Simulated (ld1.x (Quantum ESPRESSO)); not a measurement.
**Pseudopotential generation for Cm**

- system: curium (Cm, Z = 96), core [Xe] 4f14 5d10, reference valence 5f7 6s2 6p6 6d1 7s2 7p0, valence charge 18.
- method: PAW potential, LDA (PZ), scalar-relativistic, made with ld1.x (Quantum ESPRESSO) 7.5

## Input file
```
 &input
   title='Cm', zed=96., rel=1, dft='PZ', iswitch=3,
   config='[Rn] 5f7 6d1 7s2 7p0',
   nld=4, rlderiv=3.85, eminld=-6.0, emaxld=5.0, deld=0.02
 /
 &inputp
   pseudotype=3, lpaw=.true., tm=.true., lloc=-1, rcloc=2.20,
   nlcc=.true., new_core_ps=.true., rcore=0.95,
   which_augfun='PSQ', rmatch_augfun_nc=.true.,
   file_pseudopw='Cm.UPF', file_wfcaegen='ae.wfc', file_wfcncgen='nc.wfc', file_beta='beta', file_chi='chi', file_wfcusgen='us.wfc'
 /
8
6S  1  0   2.00   0.00  1.70  1.85  0.0
7S  2  0   2.00   0.00  1.70  1.85  0.0
6P  2  1   6.00   0.00  2.70  3.55  0.0
7P  3  1   0.00   0.00  2.70  3.55  0.0
6D  3  2   1.00   0.00  2.90  3.30  0.0
6D  3  2   0.00   4.10  2.90  3.30  0.0
5F  4  3   7.00   0.00  1.35  1.70  0.0
5F  4  3   0.00   2.35  1.35  1.70  0.0
 &test
   configts(1)='5f7 6s2 6p6 6d1 7s2 7p0'
 /
```

Hardware: 1 CPU thread, shared host.

Command:
```bash
ld1.x < Cm.in > Cm.out
```

## The program's output
```
     Program LD1 v.7.5
     --------------------------- All-electron run ----------------------------

     Cm
     scalar relativistic calculation

     atomic number is 96.00
     dft =PZ   lsd =0 sic =0 latt =0  beta=0.20 tr2=1.0E-14
     Exchange-correlation= PZ
                           (   1   1   0   0   0   0   0)
     mesh =1295 r(mesh) = 100.54967 a.u. xmin = -7.00 dx = 0.01250
     1 Ry =  13.60569312 eV, c = 137.03599908

     n l     nl                  e(Ry)          e(Ha)          e(eV)
     1 0     1S 1( 2.00)     -9473.3320     -4736.6660   -128891.2485
     2 0     2S 1( 2.00)     -1800.9682      -900.4841    -24503.4205
     2 1     2P 1( 6.00)     -1471.4568      -735.7284    -20020.1894
     3 0     3S 1( 2.00)      -461.1014      -230.5507     -6273.6037
     3 1     3P 1( 6.00)      -370.6581      -185.3291     -5043.0610
     4 0     4S 1( 2.00)      -120.5533       -60.2767     -1640.2112
     4 1     4P 1( 6.00)       -91.0864       -45.5432     -1239.2941
     3 2     3D 1(10.00)      -297.6779      -148.8389     -4050.1138
     5 0     5S 1( 2.00)       -27.5225       -13.7613      -374.4630
     5 1     5P 1( 6.00)       -18.1852        -9.0926      -247.4218
     4 2     4D 1(10.00)       -63.3572       -31.6786      -862.0185
     6 0     6S 1( 2.00)        -4.1362        -2.0681       -56.2756
     5 2     5D 1(10.00)        -8.8954        -4.4477      -121.0281
     4 3     4F 1(14.00)       -34.5929       -17.2965      -470.6605
     6 1     6P 1( 6.00)        -1.9182        -0.9591       -26.0987
     5 3     5F 1( 7.00)        -0.5085        -0.2542        -6.9180
     6 2     6D 1( 1.00)        -0.1603        -0.0801        -2.1803
     7 0     7S 1( 2.00)        -0.3462        -0.1731        -4.7106
     7 1     7P 1( 0.00)        -0.0870        -0.0435        -1.1835

     final scf error:  4.8E-15 reached in  37 iterations

     Etot =  -62420.767142 Ry,  -31210.383571 Ha, -849277.802243 eV

     Ekin =   74968.298155 Ry,   37484.149077 Ha, 1019995.658647 eV
     Encl = -159461.817523 Ry,  -79730.908761 Ha,-2169588.554048 eV
     Eh   =   23062.554226 Ry,   11531.277113 Ha,  313782.035438 eV
     Exc  =    -989.802001 Ry,    -494.901001 Ha,  -13466.942280 eV

     normalization and overlap integrals

     s(1S/1S) =  1.000000  <r> =   0.0128  <r2> =    0.0002  r(max) =   0.0075
     s(2S/2S) =  1.000000  <r> =   0.0537  <r2> =    0.0034  r(max) =   0.0450
     s(2P/2P) =  1.000000  <r> =   0.0507  <r2> =    0.0032  r(max) =   0.0392
     s(3S/3S) =  1.000000  <r> =   0.1386  <r2> =    0.0220  r(max) =   0.1285
     s(3P/3P) =  1.000000  <r> =   0.1439  <r2> =    0.0241  r(max) =   0.1318
     s(4S/4S) =  1.000000  <r> =   0.2988  <r2> =    0.1007  r(max) =   0.2860
     s(4P/4P) =  1.000000  <r> =   0.3240  <r2> =    0.1191  r(max) =   0.3082
     s(3D/3D) =  1.000000  <r> =   0.1312  <r2> =    0.0201  r(max) =   0.1079
     s(5S/5S) =  1.000000  <r> =   0.6123  <r2> =    0.4191  r(max) =   0.5831
     s(5P/5P) =  1.000000  <r> =   0.6921  <r2> =    0.5375  r(max) =   0.6526
     s(4D/4D) =  1.000000  <r> =   0.3353  <r2> =    0.1292  r(max) =   0.3082
     s(6S/6S) =  1.000000  <r> =   1.3421  <r2> =    2.0131  r(max) =   1.2345
     s(5D/5D) =  1.000000  <r> =   0.8044  <r2> =    0.7346  r(max) =   0.7303
     s(4F/4F) =  1.000000  <r> =   0.3276  <r2> =    0.1250  r(max) =   0.2653
     s(6P/6P) =  1.000000  <r> =   1.6829  <r2> =    3.1950  r(max) =   1.4891
     s(5F/5F) =  1.000000  <r> =   1.2318  <r2> =    1.8805  r(max) =   0.9145
     s(6D/6D) =  1.000000  <r> =   3.1701  <r2> =   12.2565  r(max) =   2.2494
     s(7S/7S) =  1.000000  <r> =   3.7907  <r2> =   16.2886  r(max) =   3.2322
     s(7P/7P) =  1.000000  <r> =   5.8255  <r2> =   39.0976  r(max) =   4.7619

     ------------------------ End of All-electron run ------------------------

     --------------------- Generating PAW atomic setup --------------------

      Generating local potential from pseudized AE potential:
      Matching radius rcloc =   2.2000

      Local pseudo, rcloc= 2.194 Estimated cut-off energy=     5.23 Ry

      Computing core charge for nlcc:

       r > 0.96 : true rho core
      Core charge pseudized with two Bessel functions
      Integrated core pseudo-charge :  30.36
      Wfc-us  6S rcutus= 1.842  Estimated cut-off energy=    15.74 Ry
      Wfc-us  7S rcutus= 1.842  Estimated cut-off energy=    29.38 Ry
      Wfc-us  6P rcutus= 3.528  Estimated cut-off energy=     7.25 Ry
      Wfc-us  7P rcutus= 3.528  Estimated cut-off energy=     5.58 Ry
      Wfc-us  6D rcutus= 3.273  Estimated cut-off energy=    10.70 Ry
      Wfc-us  6D rcutus= 3.273  Estimated cut-off energy=    13.26 Ry
      Wfc-us  5F rcutus= 1.709  Estimated cut-off energy=    54.66 Ry
      Wfc-us  5F rcutus= 1.709  Estimated cut-off energy=    92.18 Ry

     Required augmentation: PSQ   radius:    3.550000

     Q pseudized with Bessel functions
     Expected ecutrho=     318.7132 due to l1=  3   l2=  3

 %%%%%%%%%%%%%%%%%%%%%%%%%%%%%%%%%%%%%%%%%%%%%%%%%%%%%%%%%%%%%%%%%%%%%%%%%%%%%%
     Error in routine new_paw_hamiltonian (1):
     negative rho
 %%%%%%%%%%%%%%%%%%%%%%%%%%%%%%%%%%%%%%%%%%%%%%%%%%%%%%%%%%%%%%%%%%%%%%%%%%%%%%

     stopping ...
```

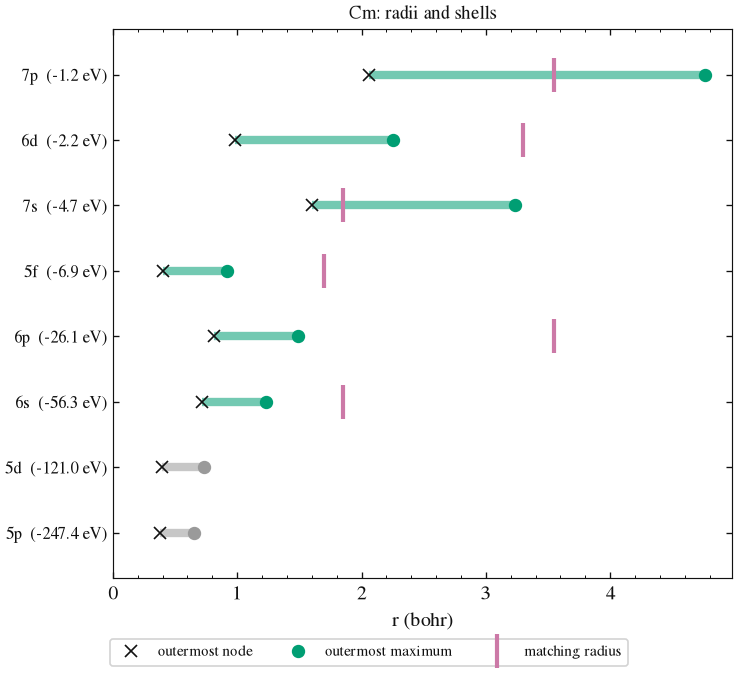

*Outer shells of the all-electron reference atom: each bar runs from the outermost node (or the nucleus) to the outermost maximum of u(r); the tick is the radius chosen for the pseudo-wave. Shells without a tick have no pseudo-wave of their own. Levels, nodes and maxima are from ld1.x, scalar-relativistic.*

- Radii against the shells: 6s: 1.85 bohr, outside the maximum; 6p: 3.55 bohr, outside the maximum; 5f: 1.70 bohr, outside the maximum; 7s: 1.85 bohr, between node and maximum; 6d: 3.30 bohr, outside the maximum; 7p: 3.55 bohr, between node and maximum.

## Outcome

- outcome: ended with an error

## Diagnosis

The generator stopped with the message “new_paw_hamiltonian: negative rho”. In words: the spherical valence density built from the smooth waves and the augmentation charge turned negative at some radius.

Cost: the calculation behind this lasted 0.28 s of wall time on one thread (processor not recorded).
